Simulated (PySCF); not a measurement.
**Geometry relaxation, with input and output: C2H5Cl3Si**

C2H5Cl3Si (ethyltrichlorosilane), SMILES CC[Si](Cl)(Cl)Cl, computed with PBE0-D3(BJ)/def2-SVP geometry optimisation, gas phase (PySCF 2.14.0).

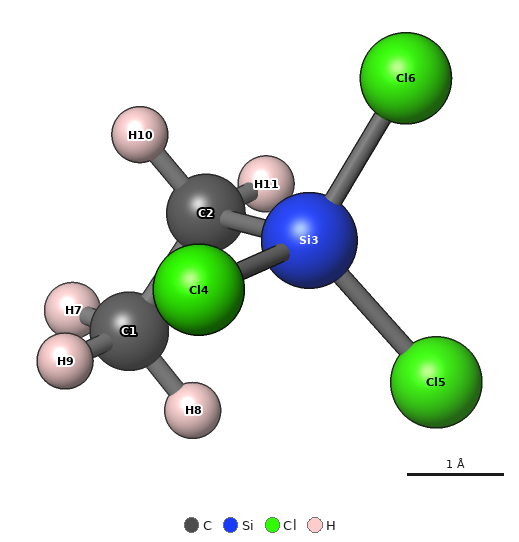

Figure 1. The structure as given in the input (ball-and-stick view, seen at a tilt; atoms are numbered from 1 in the order of the input).

Input:
```
{"job": {"xc": "PBE0", "basis": "def2-SVP", "d3": "d3bj", "grid": 1, "kind": "geom"}, "charge": 0, "multiplicity": 1}
C     -1.321548     0.047817     0.640195
C     -0.394648    -0.383790    -0.497215
Si     1.398743     0.236160    -0.295272
Cl     1.433579     2.256993    -0.237555
Cl     2.193560    -0.475950     1.422688
Cl     2.522804    -0.401846    -1.854629
H     -2.325823    -0.334614     0.474360
H     -0.962953    -0.333494     1.592630
H     -1.375020     1.131423     0.704549
H     -0.802594    -0.020705    -1.442372
H     -0.399352    -1.473625    -0.559978
```

The first line tells a small driver script what to run in PySCF; the rest is the geometry in Å.

Hardware: 1 CPU thread, shared host.

Launch command:
```bash
OMP_NUM_THREADS=1 python <driver script> task.json out
```

The program's output:
```
step   0  E = -1748.24656084  max force = 0.029325
step   1  E = -1748.24949265  max force = 0.004845
step   2  E = -1748.24977232  max force = 0.002055
step   3  E = -1748.24980150  max force = 0.001665
step   4  E = -1748.24981389  max force = 0.000133
optimisation converged
```

Trajectory as extended XYZ (Å, eV, eV/Å), 5 frames, from step=0 to step=4:
```
11
Properties=species:S:1:pos:R:3:forces:R:3 step=0 energy=-47572.21203
C    -1.3216    0.0478    0.6402    0.4592  -0.1081  -0.3891
C    -0.3947   -0.3838   -0.4972    0.4097   0.4821   0.6155
Si    1.3987    0.2362   -0.2953   -1.5079  -0.6542  -0.3749
Cl    1.4336    2.2570   -0.2376    0.0140   0.6962   0.0295
Cl    2.1936   -0.4759    1.4227    0.2602  -0.2408   0.5885
Cl    2.5228   -0.4018   -1.8546    0.3892  -0.1709  -0.4628
H    -2.3258   -0.3346    0.4744   -0.4233  -0.1324  -0.0204
H    -0.9629   -0.3335    1.5926    0.0907  -0.1267   0.4659
H    -1.3750    1.1314    0.7046   -0.0696   0.4751   0.0940
H    -0.8026   -0.0207   -1.4424    0.1100   0.1701  -0.4418
H    -0.3993   -1.4736   -0.5600    0.2678  -0.3903  -0.1045
11
Properties=species:S:1:pos:R:3:forces:R:3 step=1 energy=-47572.29180
C    -1.3054    0.0960    0.6652   -0.0548   0.0353   0.0945
C    -0.4176   -0.3664   -0.4838   -0.0142  -0.1271  -0.1598
Si    1.3581    0.1617   -0.3427    0.1834   0.2056   0.1565
Cl    1.4680    2.2275   -0.2703   -0.0055  -0.2491  -0.0167
Cl    2.1892   -0.5733    1.4031   -0.1107   0.0575  -0.2134
Cl    2.5134   -0.4850   -1.9231   -0.1730   0.0320   0.1395
H    -2.3373   -0.2644    0.5296    0.0392   0.0180   0.0039
H    -0.9434   -0.2845    1.6332    0.0027   0.0088  -0.0318
H    -1.3411    1.1947    0.7319    0.0220  -0.0281  -0.0124
H    -0.7954    0.0116   -1.4518    0.0718  -0.0030   0.0384
H    -0.4212   -1.4687   -0.5667    0.0391   0.0502   0.0013
11
Properties=species:S:1:pos:R:3:forces:R:3 step=2 energy=-47572.29941
C    -1.3281    0.0725    0.6176   -0.0312   0.0131   0.0418
C    -0.3908   -0.3678   -0.5029   -0.1057  -0.0136   0.0097
Si    1.3596    0.1963   -0.2723    0.1050  -0.0339  -0.1054
Cl    1.4618    2.2486   -0.1839   -0.0096  -0.0388   0.0134
Cl    2.1493   -0.5626    1.4687   -0.0282   0.0187  -0.0279
Cl    2.5212   -0.4452   -1.8443   -0.0046   0.0281   0.0522
H    -2.3516   -0.2964    0.4497    0.0244   0.0079  -0.0050
H    -0.9897   -0.3103    1.5936   -0.0165   0.0089  -0.0294
H    -1.3744    1.1707    0.6902    0.0006  -0.0338  -0.0033
H    -0.7272    0.0149   -1.4834    0.0382   0.0040   0.0381
H    -0.3641   -1.4683   -0.5973    0.0277   0.0392   0.0157
11
Properties=species:S:1:pos:R:3:forces:R:3 step=3 energy=-47572.30021
C    -1.3238    0.0972    0.6303    0.0090  -0.0099  -0.0126
C    -0.4026   -0.3597   -0.4970    0.0255  -0.0019  -0.0014
Si    1.3656    0.1670   -0.2929   -0.0856   0.0118   0.0232
Cl    1.4879    2.2146   -0.1943    0.0211   0.0482   0.0038
Cl    2.1449   -0.6047    1.4429    0.0278  -0.0189   0.0372
Cl    2.5136   -0.4803   -1.8635    0.0294  -0.0203  -0.0448
H    -2.3520   -0.2584    0.4674   -0.0047   0.0036   0.0000
H    -0.9852   -0.2892    1.6035   -0.0021  -0.0017   0.0020
H    -1.3545    1.1949    0.7001    0.0038   0.0020   0.0005
H    -0.7359    0.0297   -1.4742   -0.0106   0.0001  -0.0071
H    -0.3912   -1.4592   -0.5893   -0.0135  -0.0128  -0.0008
11
Properties=species:S:1:pos:R:3:forces:R:3 step=4 energy=-47572.30054
C    -1.3286    0.0949    0.6227    0.0053  -0.0032  -0.0033
C    -0.4006   -0.3596   -0.4998    0.0058   0.0028   0.0058
Si    1.3653    0.1694   -0.2837   -0.0020   0.0068  -0.0006
Cl    1.4954    2.2182   -0.1791    0.0013   0.0015   0.0018
Cl    2.1440   -0.6067    1.4531   -0.0018  -0.0044   0.0009
Cl    2.5199   -0.4757   -1.8543   -0.0010  -0.0014  -0.0017
H    -2.3563   -0.2586    0.4530   -0.0030   0.0018  -0.0025
H    -0.9964   -0.2944    1.5970   -0.0023  -0.0023   0.0027
H    -1.3581    1.1924    0.6955    0.0014   0.0028   0.0012
H    -0.7294    0.0308   -1.4783   -0.0012   0.0003  -0.0032
H    -0.3887   -1.4591   -0.5935   -0.0025  -0.0047  -0.0011
```

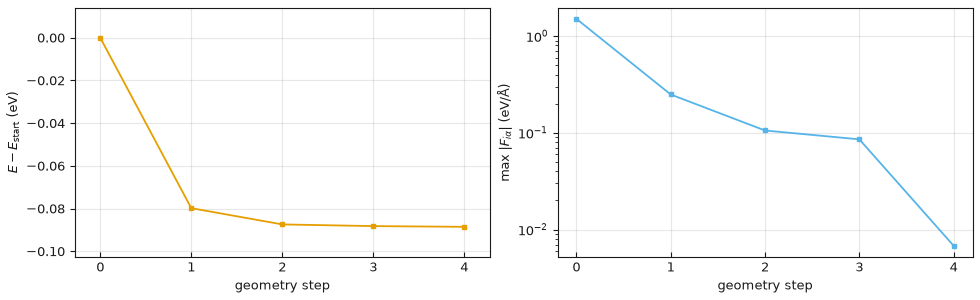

Figure 2. Progress of the relaxation, step by step (steps are counted from 0).

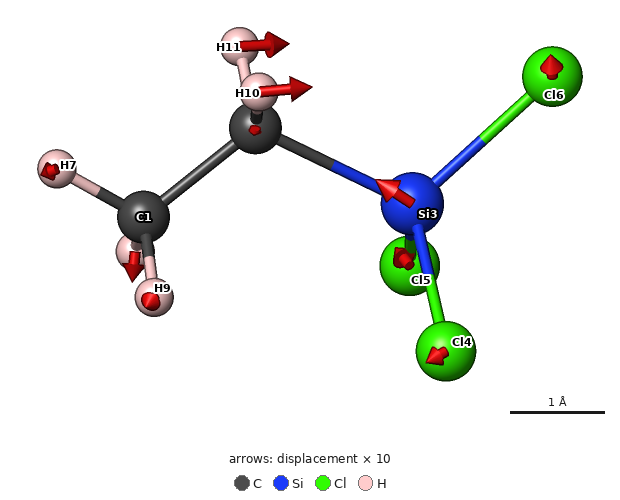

Figure 3. The starting structure with the displacements as red arrows, magnified 10 times (ball-and-stick view, seen at a tilt). The two geometries are laid on each other by the best rigid fit. The energy falls by 0.089 eV in 4 geometry steps. Largest force component: 1.5 eV/Å at the start, 0.0068 eV/Å at the end. The largest moves after the best rigid fit, 0.058 Å, are those of H10 and H11. Largest moves by element: H 0.058 Å, Si 0.049 Å, Cl 0.035 Å, C 0.010 Å. Among the contacts that change: C2–Si3 1.908 → 1.856 Å, Si3–Cl4 2.022 → 2.056 Å, Si3–Cl6 2.025 → 2.053 Å, C1–H7 1.087 → 1.100 Å. Among the angles that change: Si3–C2–H11 109.5° → 106.5°, Si3–C2–H10 109.6° → 106.6°, C1–C2–H10 108.9° → 111.5°. (Atoms are counted from 1 in the order of the input.)

Key numbers:

```tsv
quantity	value
outcome	converged
total energy	−1748.249814 hartree
dipole moment	2.19 D
point group	Cs
wall time	35 s
peak memory	0.53 GiB
```

Hardware: one thread of Arm Neoverse V2. The machine was shared with other jobs.
